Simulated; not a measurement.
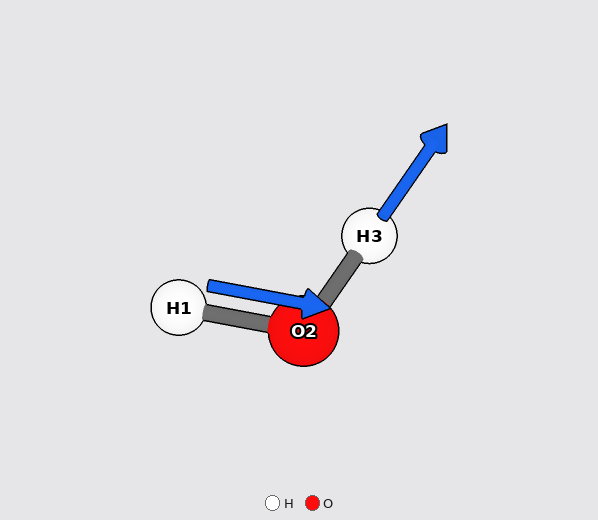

The arrows show one normal mode. Harmonic vibrations computed with RKS PBE0-D4/def2-TZVP at a stationary point of the same level.

Question: Describe the motion.

Answer: Mostly out-of-phase stretching of 2 O–H bonds.

Question: At what wavenumber does it lie?

Answer: 3959 cm⁻¹; it is mode 3 of 3 counted from the lowest.

Cost: a run of the PBE0-D4/def2-TZVP vibrational analysis behind this (3 atoms in its input) needed 0.5 s of wall time on 4 threads of Arm Neoverse V2. The host was shared with other jobs. The program was a development build.
